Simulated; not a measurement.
# W2S: a trial structure relaxed

Where does W2S go from the start given, fluorite type (Fm-3m, No. 225)?

Program: an electronic-structure code. Level of theory: DFT PBE, scalar-relativistic, plane waves, PAW. These are calculated values, not measurements.

4 further runs of the same task are left out: 4 set aside as unsound or not needed.

### Step 1. The structure to begin with

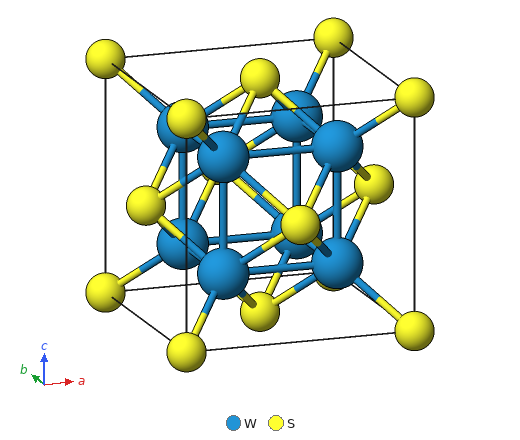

The starting structure, seen slightly off an axis (tungsten blue, sulfur yellow). Atoms on the faces are drawn again on the opposite ones. The cell drawn here is the conventional one.

Coordinates:

```
CELL_PARAMETERS angstrom
0.00000 2.96162 2.96162
2.96162 0.00000 2.96162
2.96162 2.96162 0.00000
ATOMIC_POSITIONS crystal
W 0.25000 0.25000 0.25000
W 0.75000 0.75000 0.75000
S 0.00000 0.00000 0.00000
```

### Step 2. A first look at the start

Contents of input.yaml:

```yaml
crystal:
  lattice:
    - [0.0, 2.9616221117, 2.9616221117]
    - [2.9616221117, 0.0, 2.9616221117]
    - [2.9616221117, 2.9616221117, 0.0]
  atoms:
    - { symbol: W, position: [0.25, 0.25, 0.25] }
    - { symbol: W, position: [0.75, 0.75, 0.75] }
    - { symbol: S, position: [0.0, 0.0, 0.0] }
basis:
  ecutwfc: 420
kpoints:
  mp_grid: { grid: [6, 6, 6] }
hamiltonian:
  xc: pbe
scf:
  occupations: { method: gaussian, width: 0.1 }
  lower_state_search: "off"
output:
  forces: true
  stress: true
  eigenvalues: true
```

On the command line:

```sh
> dft run input.yaml --threads 1 --pin off --max-ram 2560MiB --backend cpu --events-out ev --progress --plain --runs-dir out
```

The program printed (excerpt; [...] marks lines left out):

```text
Warning: RAYON_NUM_THREADS=1 ignored (pool sized by the plan → 1); use --threads N
[...]
Pseudopotentials: kind: paw
Pseudopotential: W, paw, valence charge 14, recommended cutoff 420 eV (normal), W.paw
Pseudopotential: S, paw, valence charge 6, recommended cutoff 420 eV (normal), S.paw
Functional definition: PBE
[...]
Crystal: 3 atoms, lattice volume = 51.954 Å³
Basis set: ecut = 420 eV, 965 PW (Γ), exchange–correlation on 60×60×60 points (8 copies of the dense FFT grid, shifted against one another)
Bands: 21, of which v1, the nominal top of the filled ones, is band 17 counted from 1 (16 counted from 0)
Symmetry: 48 space group operations
Space group: Fm-3m (ITA 225), of the structure as read, at distance tolerance 3.7e-5 Å
[...]
SCF iter   6: F=-21668.859922 eV  HF=-21668.859922 eV  |F-HF|=8.77e-9  |Δ(HF+E_count)|=   1.78e-7  Δρ=8.55e-6  dr2=2.66e-8  ethr=2.94e-10  ⟨swp⟩=6.7  Hψ=1499  notcnv=0
[...]
SCF converged after 6 iterations
Free energy (F): -21668.859922 eV
[...]
E sigma→0 (E₀):  -21668.850259 eV
Entropy (-TS):   -0.019325 eV (-6.442 meV/atom)
Fermi energy:    16.933402 eV
[...]
--- Forces (eV/Å), atoms counted from 1 ---
  atom   1  W      0.00000000    -0.00000000    -0.00000000
  atom   2  W      0.00000000    -0.00000000    -0.00000000
  atom   3  S     -0.00000000     0.00000000     0.00000000
[...]
--- Stress (GPa, compression-positive) ---
      -17.386128       0.000000      -0.000000
       -0.000000     -17.386128      -0.000000
       -0.000000       0.000000     -17.386128
  P = ⅓ Tr σ = -17.3861 GPa (-173.861 kbar)
--- Band table (eV; the first three rows and the last of 16) ---
[... band rows left out ...]
[...]
```

It took 1.4 s on 1 thread of Arm Neoverse V1, shared host; peak memory 0.29 GiB.

Read-out: pressure -17.4 GPa, largest force 0.00 eV/Å, gap on this mesh none (metal). Stress or forces are large, so a loose relaxation on a coarse mesh comes first.

### Step 3. Coarse relaxation

Edit input.yaml of step 2 so:

```diff
@@ -22 +22,6 @@
   eigenvalues: true
+relax:
+  adjacent_minimum: "off"
+  f_tol: 0.04
+  max_steps: 70
+  cell: { stress_tol: 0.4 }
```

On the command line:

```sh
> dft run input.yaml --threads 1 --pin off --max-ram 2560MiB --backend cpu --events-out ev --progress --plain --runs-dir out
```

The program printed:

```text
Warning: RAYON_NUM_THREADS=1 ignored (pool sized by the plan → 1); use --threads N
Engine: dft, aarch64-unknown-linux-gnu
Pseudopotentials: kind: paw
Pseudopotential: W, paw, valence charge 14, recommended cutoff 420 eV (normal), W.paw
Pseudopotential: S, paw, valence charge 6, recommended cutoff 420 eV (normal), S.paw
Functional definition: PBE
  parameter kappa = 0.804
  parameter beta = 0.06672455060314922
  exchange = pbe_x(kappa = kappa, mu = beta*pi^2/3)
  correlation = pbe_c(beta = beta)
Crystal: 3 atoms, lattice volume = 51.954 Å³
Basis set: ecut = 420 eV, 965 PW (Γ), exchange–correlation on 60×60×60 points (8 copies of the dense FFT grid, shifted against one another)
Bands: 21, of which v1, the nominal top of the filled ones, is band 17 counted from 1 (16 counted from 0)
Symmetry: 48 space group operations
Space group: Fm-3m (ITA 225), of the structure as read, at distance tolerance 3.7e-5 Å
k-points: 16 of 216
Non-local potential: W, projectors of the file, l = 0: 3, l = 1: 2, l = 2: 2, l = 3: 1
Non-local potential: S, projectors of the file, l = 0: 2, l = 1: 2, l = 2: 2
PAW form: soft (Blöchl's): semilocal exchange-correlation on the pseudo side does not see the compensation charge
PAW one-centre angular grid: W, 590 points (default); XC on 64 Gauss nodes
PAW one-centre angular grid: S, 110 points (default); XC on 64 Gauss nodes
Initial density: superposition of atomic densities (neutral atoms: chi_scale 0, normalization atom), corrected by the library's trained network
Initial wavefunctions: pseudopotential atomic-orbital guess
Functional: x = pbe(κ = 0.804, μ = 0.2195149727645171), c = pbe(β = 0.06672455060314922)
SCF iter   1: F=—  HF=-21668.861592 eV  |F-HF|=—  |Δ(HF+E_count)|=         —  Δρ=5.61e-3  dr2=1.04e-2  ethr=1.77e-3  ⟨swp⟩=5.1  Hψ=1587  notcnv=0
preconditioner: auto → Kerker (q_TF=auto, 2.542 Å⁻¹)  [metal: Δε(μ)=0.003 eV  Ē_g=6.326 eV  σ=0.100 eV  W_gap=0.02  n_scr=14 (ndim 8)  ℏωp=21.9 eV  f_vac=0.000  D(μ)=3.89/eV (n_scr^D=58)]
SCF iter   2: F=—  HF=-21668.860249 eV  |F-HF|=—  |Δ(HF+E_count)|=   1.34e-3  Δρ=3.35e-3  dr2=4.20e-3  ethr=3.07e-5  ⟨swp⟩=1.4  Hψ=475  notcnv=0
SCF iter   3: F=—  HF=-21668.859927 eV  |F-HF|=—  |Δ(HF+E_count)|=   3.22e-4  Δρ=4.30e-4  dr2=1.02e-4  ethr=1.24e-5  ⟨swp⟩=2.0  Hψ=460  notcnv=0
SCF iter   4: F=—  HF=-21668.859920 eV  |F-HF|=—  |Δ(HF+E_count)|=   6.71e-6  Δρ=1.24e-4  dr2=1.76e-5  ethr=3.01e-7  ⟨swp⟩=2.4  Hψ=441  notcnv=0
SCF iter   5: F=—  HF=-21668.859922 eV  |F-HF|=—  |Δ(HF+E_count)|=   1.69e-6  Δρ=4.07e-5  dr2=9.22e-7  ethr=5.17e-8  ⟨swp⟩=2.0  Hψ=458  notcnv=0
SCF iter   6: F=-21668.859922 eV  HF=-21668.859922 eV  |F-HF|=8.77e-9  |Δ(HF+E_count)|=   1.78e-7  Δρ=8.55e-6  dr2=2.66e-8  ethr=2.94e-10  ⟨swp⟩=6.7  Hψ=1499  notcnv=0
SCF 1 converged in 6 iterations: F = -21668.859922 eV  dr2 = 2.66e-8
relax step   1: F+E_penalty+E_count = -21668.85992192 eV  Δ(F+E_penalty+E_count) = +0.000e0 eV  max|allowed force component| = 6.168e-18 eV/Å  Δτ_max = 0.0000 Å  P = -17.386 GPa  Ω = 51.954 Å³  (6 SCF iters, dr2 threshold 1.00e-7 eV, accepted)
Crystal: 3 atoms, lattice volume = 44.720 Å³
Basis set: ecut = 420 eV, 893 PW (Γ), exchange–correlation on 60×60×60 points (8 copies of the dense FFT grid, shifted against one another)
Initial density: handed on by an earlier stage of this run
Initial wavefunctions: those handed on with the density
iter 1 solved again at ethr=1.12e-4 eV; its pass at ethr=3.10e-3 eV (dr2=3.81e-2 eV) is discarded
SCF iter   1: F=—  HF=-21669.112743 eV  |F-HF|=—  |Δ(HF+E_count)|=         —  Δρ=7.83e-3  dr2=3.79e-2  ethr=1.12e-4  ⟨swp⟩=1.0  Hψ=2272  notcnv=0
preconditioner: auto → Kerker (q_TF=auto, 2.606 Å⁻¹)  [metal: Δε(μ)=0.077 eV  Ē_g=7.253 eV  σ=0.100 eV  W_gap=0.42  n_scr=14 (ndim 8)  ℏωp=23.6 eV  f_vac=0.000  D(μ)=3.17/eV (n_scr^D=26)]
SCF iter   2: F=—  HF=-21669.106280 eV  |F-HF|=—  |Δ(HF+E_count)|=   6.46e-3  Δρ=5.03e-3  dr2=1.73e-2  ethr=1.12e-4  ⟨swp⟩=1.0  Hψ=336  notcnv=0
SCF iter   3: F=—  HF=-21669.100032 eV  |F-HF|=—  |Δ(HF+E_count)|=   6.25e-3  Δρ=9.48e-4  dr2=6.42e-4  ethr=5.10e-5  ⟨swp⟩=2.2  Hψ=441  notcnv=0
SCF iter   4: F=—  HF=-21669.099914 eV  |F-HF|=—  |Δ(HF+E_count)|=   1.17e-4  Δρ=2.48e-4  dr2=1.96e-5  ethr=1.89e-6  ⟨swp⟩=2.0  Hψ=454  notcnv=0
SCF iter   5: F=—  HF=-21669.099930 eV  |F-HF|=—  |Δ(HF+E_count)|=   1.55e-5  Δρ=6.26e-5  dr2=1.94e-6  ethr=5.77e-8  ⟨swp⟩=2.1  Hψ=381  notcnv=0
SCF iter   6: F=-21669.099931 eV  HF=-21669.099931 eV  |F-HF|=1.03e-8  |Δ(HF+E_count)|=   6.97e-7  Δρ=8.40e-6  dr2=2.20e-8  ethr=8.82e-10  ⟨swp⟩=6.6  Hψ=1493  notcnv=0
SCF 2 converged in 6 iterations: F = -21669.099931 eV  dr2 = 2.20e-8
relax step   2: F+E_penalty+E_count = -21669.09993061 eV  Δ(F+E_penalty+E_count) = -2.400e-1 eV  max|allowed force component| = 9.098e-17 eV/Å  Δτ_max = 0.0000 Å  P = +11.910 GPa  Ω = 44.720 Å³  energy of the carried Pulay correction = +2.006e-3 eV  (6 SCF iters, dr2 threshold 3.00e-7 eV, accepted)
Crystal: 3 atoms, lattice volume = 47.403 Å³
Basis set: ecut = 420 eV, 941 PW (Γ), exchange–correlation on 60×60×60 points (8 copies of the dense FFT grid, shifted against one another)
iter 1 solved again at ethr=1.80e-5 eV; its pass at ethr=3.10e-3 eV (dr2=6.13e-3 eV) is discarded
SCF iter   1: F=—  HF=-21669.171630 eV  |F-HF|=—  |Δ(HF+E_count)|=         —  Δρ=2.84e-3  dr2=6.20e-3  ethr=1.80e-5  ⟨swp⟩=1.4  Hψ=2130  notcnv=0
preconditioner: auto → none  [insulator: Δε(μ)=0.134 eV  Ē_g=6.883 eV  σ=0.100 eV  W_gap=0.64  n_scr=14 (ndim 8)  ℏωp=22.9 eV  f_vac=0.000  D(μ)=3.16/eV (n_scr^D=26)  ε∞_Penn≈12.1]
SCF iter   2: F=—  HF=-21669.169718 eV  |F-HF|=—  |Δ(HF+E_count)|=   1.91e-3  Δρ=1.03e-3  dr2=4.62e-4  ethr=1.80e-5  ⟨swp⟩=2.1  Hψ=462  notcnv=0
SCF iter   3: F=—  HF=-21669.169620 eV  |F-HF|=—  |Δ(HF+E_count)|=   9.75e-5  Δρ=2.52e-4  dr2=2.20e-5  ethr=1.36e-6  ⟨swp⟩=2.0  Hψ=454  notcnv=0
SCF iter   4: F=—  HF=-21669.169636 eV  |F-HF|=—  |Δ(HF+E_count)|=   1.55e-5  Δρ=6.82e-5  dr2=1.08e-6  ethr=6.46e-8  ⟨swp⟩=2.1  Hψ=480  notcnv=0
iter 5 did not close the SCF: its close was put off for the readings that it lacked (scf_convergence_deferred on its scf_iter line)
SCF iter   5: F=-21669.169636 eV  HF=-21669.169636 eV  |F-HF|=2.24e-8  |Δ(HF+E_count)|=   4.22e-7  Δρ=1.44e-5  dr2=3.14e-8  ethr=3.17e-9  ⟨swp⟩=2.0  Hψ=532  notcnv=0
SCF iter   6: F=-21669.169636 eV  HF=-21669.169636 eV  |F-HF|=1.89e-10  |Δ(HF+E_count)|=   2.78e-8  Δρ=9.41e-7  dr2=3.01e-10  ethr=9.23e-11  ⟨swp⟩=1.6  Hψ=1075  notcnv=0
SCF 3 converged in 6 iterations: F = -21669.169636 eV  dr2 = 3.01e-10
relax step   3: F+E_penalty+E_count = -21669.16963607 eV  Δ(F+E_penalty+E_count) = -6.971e-2 eV  max|allowed force component| = 5.705e-17 eV/Å  Δτ_max = 0.0000 Å  P = -2.697 GPa  Ω = 47.403 Å³  energy of the carried Pulay correction = +1.228e-3 eV  (6 SCF iters, dr2 threshold 3.00e-7 eV, accepted)
Crystal: 3 atoms, lattice volume = 46.884 Å³
iter 1 solved again at ethr=8.77e-7 eV; its pass at ethr=3.10e-3 eV (dr2=2.98e-4 eV) is discarded
SCF iter   1: F=—  HF=-21669.174629 eV  |F-HF|=—  |Δ(HF+E_count)|=         —  Δρ=5.19e-4  dr2=1.94e-4  ethr=8.77e-7  ⟨swp⟩=2.9  Hψ=2089  notcnv=0
preconditioner: auto → none  [insulator: Δε(μ)=0.133 eV  Ē_g=6.957 eV  σ=0.100 eV  W_gap=0.65  n_scr=14 (ndim 8)  ℏωp=23.0 eV  f_vac=0.000  D(μ)=3.09/eV (n_scr^D=26)  ε∞_Penn≈11.9]
SCF iter   2: F=—  HF=-21669.174581 eV  |F-HF|=—  |Δ(HF+E_count)|=   4.80e-5  Δρ=1.89e-4  dr2=1.50e-5  ethr=5.71e-7  ⟨swp⟩=2.0  Hψ=453  notcnv=0
SCF iter   3: F=—  HF=-21669.174578 eV  |F-HF|=—  |Δ(HF+E_count)|=   3.29e-6  Δρ=4.36e-5  dr2=6.49e-7  ethr=4.41e-8  ⟨swp⟩=2.0  Hψ=463  notcnv=0
iter 4 did not close the SCF: its close was put off for the readings that it lacked (scf_convergence_deferred on its scf_iter line)
SCF iter   4: F=-21669.174577 eV  HF=-21669.174577 eV  |F-HF|=2.40e-9  |Δ(HF+E_count)|=   2.19e-8  Δρ=1.23e-5  dr2=3.72e-8  ethr=1.91e-9  ⟨swp⟩=2.0  Hψ=469  notcnv=0
iter 5 did not close the SCF: its close was put off for the readings that it lacked (scf_convergence_deferred on its scf_iter line)
SCF iter   5: F=-21669.174577 eV  HF=-21669.174577 eV  |F-HF|=7.42e-10  |Δ(HF+E_count)|=   1.01e-8  Δρ=2.72e-6  dr2=1.16e-9  ethr=1.09e-10  ⟨swp⟩=2.0  Hψ=523  notcnv=0
SCF iter   6: F=-21669.174577 eV  HF=-21669.174577 eV  |F-HF|=0.00e0  |Δ(HF+E_count)|=  9.46e-10  Δρ=1.72e-7  dr2=1.13e-11  ethr=3.41e-12  ⟨swp⟩=1.0  Hψ=996  notcnv=0
SCF 4 converged in 6 iterations: F = -21669.174577 eV  dr2 = 1.13e-11
relax step   4: F+E_penalty+E_count = -21669.17457749 eV  Δ(F+E_penalty+E_count) = -4.941e-3 eV  max|allowed force component| = 6.630e-17 eV/Å  Δτ_max = 0.0000 Å  P = -0.234 GPa  Ω = 46.884 Å³  energy of the carried Pulay correction = +1.375e-3 eV  (6 SCF iters, dr2 threshold 3.00e-7 eV, accepted)
Initial wavefunctions: pseudopotential atomic-orbital guess (no wavefunctions were taken with the density)
iter 1 solved again at ethr=6.08e-8 eV; its pass at ethr=3.10e-3 eV (dr2=2.07e-5 eV) is discarded
SCF iter   1: F=—  HF=-21669.173363 eV  |F-HF|=—  |Δ(HF+E_count)|=         —  Δρ=1.98e-4  dr2=2.48e-6  ethr=6.08e-8  ⟨swp⟩=3.6  Hψ=2537  notcnv=0
preconditioner: auto → none  [insulator: Δε(μ)=0.134 eV  Ē_g=6.956 eV  σ=0.100 eV  W_gap=0.65  n_scr=14 (ndim 8)  ℏωp=23.0 eV  f_vac=0.000  D(μ)=3.09/eV (n_scr^D=26)  ε∞_Penn≈11.9]
SCF iter   2: F=—  HF=-21669.173377 eV  |F-HF|=—  |Δ(HF+E_count)|=   1.36e-5  Δρ=9.68e-5  dr2=5.48e-7  ethr=7.30e-9  ⟨swp⟩=1.7  Hψ=501  notcnv=0
SCF iter   3: F=—  HF=-21669.173377 eV  |F-HF|=—  |Δ(HF+E_count)|=   3.17e-7  Δρ=5.99e-6  dr2=8.94e-9  ethr=1.61e-9  ⟨swp⟩=2.7  Hψ=612  notcnv=0
iter 4 did not close the SCF: its close was put off for the readings that it lacked (scf_convergence_deferred on its scf_iter line)
SCF iter   4: F=-21669.173377 eV  HF=-21669.173377 eV  |F-HF|=2.69e-10  |Δ(HF+E_count)|=  8.08e-10  Δρ=1.79e-6  dr2=7.26e-10  ethr=2.63e-11  ⟨swp⟩=2.4  Hψ=531  notcnv=0
iter 5 did not close the SCF: its close was put off for the readings that it lacked (scf_convergence_deferred on its scf_iter line)
SCF iter   5: F=-21669.173377 eV  HF=-21669.173377 eV  |F-HF|=5.09e-11  |Δ(HF+E_count)|=  7.28e-11  Δρ=5.24e-7  dr2=6.14e-11  ethr=2.14e-12  ⟨swp⟩=2.0  Hψ=476  notcnv=0
SCF iter   6: F=-21669.173377 eV  HF=-21669.173377 eV  |F-HF|=3.64e-12  |Δ(HF+E_count)|=  2.55e-11  Δρ=1.02e-7  dr2=1.46e-12  ethr=1.00e-12  ⟨swp⟩=2.1  Hψ=992  notcnv=0
SCF 5 converged in 6 iterations: F = -21669.173377 eV  dr2 = 1.46e-12
relax step   5: F+E_penalty+E_count = -21669.17337724 eV  Δ(F+E_penalty+E_count) = +1.200e-3 eV  max|allowed force component| = 6.785e-17 eV/Å  Δτ_max = 0.0000 Å  P = -0.244 GPa  Ω = 46.884 Å³  stress off target by 2.44e-1 GPa  SCF on the basis re-selected at this cell (its energy is not comparable with the rows above)  (6 SCF iters)
basis re-selected at this cell: Δ(F+E_penalty+E_count) = +1.200e-3 eV, ΔP = -0.010 GPa vs the last step (what re-selecting the basis moved, of the pressure what is left beyond the Pulay correction that the steps carried, after the strain that the cell walked since its last selection, with what the two solves' SCF thresholds leave and, on support functions, any second-order correction that the steps lacked; it is no measure of the basis error at this ecutwfc). This SCF's stress stands 2.44e-1 GPa from its target on what of the cell is left free (relax.cell.stress_tol is 4.00e-1 GPa) and its largest allowed force component is 6.78e-17 eV/Å (relax.f_tol is 4.00e-2 eV/Å): within both
SCF converged after 6 iterations
Free energy (F): -21669.173377 eV
Harris-Foulkes:  -21669.173377 eV  (|F-HF|=3.64e-12)
Internal energy: -21669.157909 eV  (E = F + TS)
E sigma→0 (E₀):  -21669.165643 eV
Entropy (-TS):   -0.015468 eV (-5.156 meV/atom)
Fermi energy:    19.146760 eV
--- Per-component energies (eV) ---
  E_band       = -204.439211
  E_kinetic    = 1018.045895
  E_local      = -1600.757246  (includes V_loc(G=0)·N_el)
  E_nonlocal   = 32.028833
  E_hartree    = 585.369352
  E_xc         = -632.338586
  E_vxc        = -567.280842  (∫ρ·V_xc dr)
  E_paw        = -17726.961177  (= ΣΔE_a)
  E_vpaw       = -257.214470  (= ΣTr[D̂ρ^β])
  E_aug_tail   = -0.000112  (compensation charges beyond the density's cutoff)
  E_ewald      = -3344.544869
  E_smearing   = -0.015468  (= −TS)
  E_closure    = 0.000000  (closes the sum)
  Σ components = -21669.173377   (vs F -21669.173377, Δ=0.00e0)
--- Forces (eV/Å), atoms counted from 1 ---
  atom   1  W      0.00000000    -0.00000000    -0.00000000
  atom   2  W     -0.00000000     0.00000000     0.00000000
  atom   3  S      0.00000000    -0.00000000    -0.00000000
  max |Σ_I F_I| component: 1.85e-17 eV/Å
--- Stress (GPa, compression-positive) ---
       -0.243825       0.000000       0.000000
        0.000000      -0.243825       0.000000
        0.000000       0.000000      -0.243825
  P = ⅓ Tr σ = -0.2438 GPa (-2.438 kbar)
--- Band table (eV; the first three rows and the last of 16) ---
  k-point 0: bands = ["-54.9883", "-54.8827", "-19.5009", "-19.5009", "-19.5009", "-19.0295", "-19.0295", "-19.0295", "2.3993", "11.1516", "11.1516", "11.1516", "14.6644", "14.6644", "16.6535", "21.1410", "21.1410", "21.1410", "22.3138", "22.3138", "22.3138"]
  k-point 1: bands = ["-54.9811", "-54.8896", "-19.4785", "-19.4721", "-19.4721", "-19.0732", "-19.0640", "-19.0640", "2.6143", "10.9445", "11.3491", "11.3491", "14.9931", "14.9931", "17.7138", "19.5011", "20.1979", "20.1979", "22.1111", "22.1111", "22.4629"]
  k-point 2: bands = ["-54.9615", "-54.9087", "-19.4128", "-19.3916", "-19.3916", "-19.1811", "-19.1559", "-19.1559", "3.0576", "10.8351", "11.8023", "11.8023", "15.9333", "15.9333", "17.7324", "18.8452", "18.8452", "19.2977", "19.9736", "19.9736", "20.5619"]
  k-point 15: bands = ["-54.9435", "-54.9260", "-19.6633", "-19.6088", "-19.4364", "-19.1282", "-18.9551", "-18.9263", "3.5017", "10.5505", "11.9460", "12.8694", "15.1338", "15.8859", "16.2171", "18.3451", "19.0674", "19.0852", "19.2220", "21.1235", "22.4416"]
--- Relaxed structure (4 steps of the walk, 4 accepted, 1 SCFs on fresh bases) ---
  F+E_penalty+E_count = -21669.17337724 eV   max|allowed force component| = 6.785e-17 eV/Å   (the final SCF, on the basis selected at the relaxed cell)
  cell:  # Å, volume = 46.8838 Å³
    - [1.5286116098686774e-34, 2.8619656763062333, 2.8619656763062333]
    - [2.8619656763062333, -5.732293537007539e-34, 2.8619656763062333]
    - [2.8619656763062333, 2.8619656763062333, -5.987062138652318e-34]
  atoms:
    - { symbol: W, position: [0.25000000000000006, 0.25000000000000006, 0.25000000000000006] }
    - { symbol: W, position: [0.75, 0.75, 0.75] }
    - { symbol: S, position: [7.694812256663533e-34, -4.467748371451568e-34, -9.38716149842948e-34] }
```

It took 6.6 s on 1 thread of Arm Neoverse V1, shared host; peak memory 0.31 GiB.

Relaxation path:

```csv
step,E - E(step 1) (eV/cell),largest force component (eV/Å),pressure (GPa),volume (Å³)
1,0.0000,0.0000,-17.39,51.95
2,-0.2400,0.0000,11.91,44.72
3,-0.3097,0.0000,-2.70,47.40
4,-0.3147,0.0000,-0.23,46.88
5,-0.3135,0.0000,-0.24,46.88
```

Step 1 is the start. Step 5 repeats the geometry before it on a plane-wave basis chosen anew for that cell, so its energy need not be comparable with the rows above.

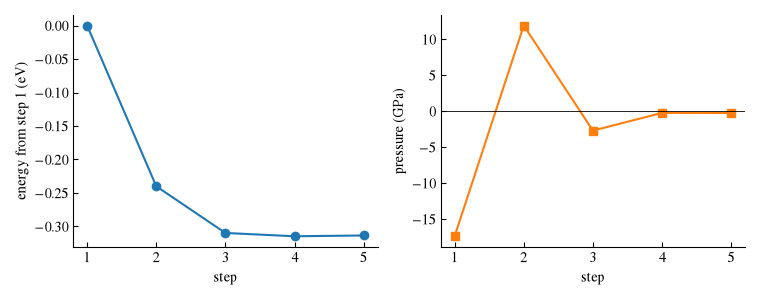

Energy and pressure along the relaxation.

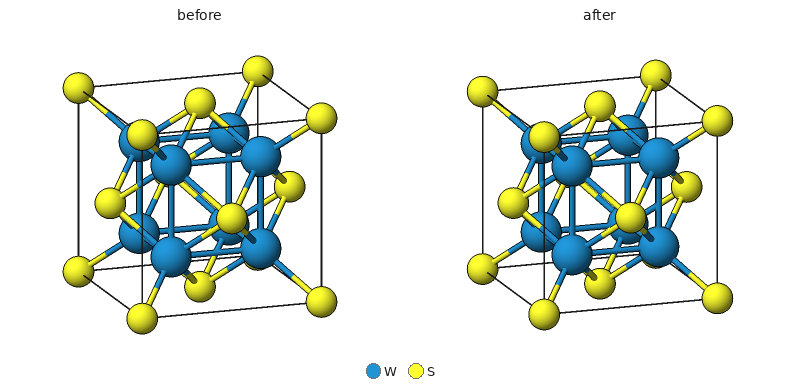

The structure before (left) and after (right) the relaxation, drawn at the same scale.

Lengths and angles in the start's conventional setting:

|  | before | after | change |
| --- | --- | --- | --- |
| a (Å) | 5.923 | 5.724 | -3.4 % |
| b (Å) | 5.923 | 5.724 | -3.4 % |
| c (Å) | 5.923 | 5.724 | -3.4 % |
| volume (Å³/atom) | 17.32 | 15.63 | -9.8 % |
| shortest distance (Å) | 2.565 | 2.479 | -3.4 % |
| space group (0.01 Å) | Fm-3m | Fm-3m | same |

The run keeps the 48 symmetry operations of the start, so it could not have lowered the symmetry.

[end of part 1 of 3]
